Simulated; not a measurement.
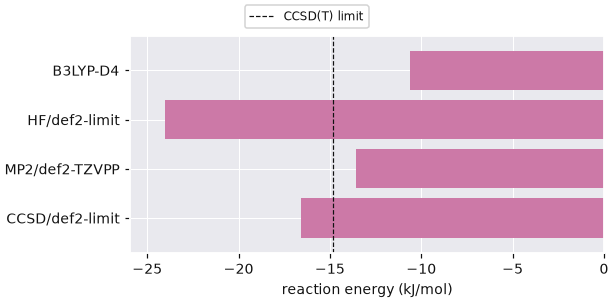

Electronic reaction energy of Si₂H₄O₃F₂ (O[SiH](O)O[SiH](F)F) + SiICl₂F (F[Si](Cl)(Cl)I) → Si₂H₃O₃F₃ (O[SiH](O)O[Si](F)(F)F) + SiHICl₂ (Cl[SiH](Cl)I) (SMILES in brackets) at several levels (functionals in def2-TZVPP unless a basis is named), isolated molecules at PBE0-D4 triple-zeta geometries, minima by their frequencies, no zero-point or thermal terms. The line is frozen-core CCSD(T) at the basis limit (MP2 extrapolated from triple and quadruple zeta, plus CCSD(T) less MP2 in a smaller set). The distance of MP2/def2-TZVPP to the limit includes basis error. Core potentials past Kr.

Which level comes closest to the line (CCSD(T) limit), and which misses most?

Closest MP2/def2-TZVPP (−13.6 kJ/mol), against −14.8 kJ/mol; farthest HF/def2-limit (−24.0 kJ/mol).

What range do the values span, the line included?

From −24.0 kJ/mol (HF/def2-limit) to −10.6 kJ/mol (B3LYP-D4).

Note: outer-core shells are correlated without core-valence functions, which makes the correlated values less sure; spin-orbit coupling is left out, and with I it can shift these values; one conformer of each flexible molecule.
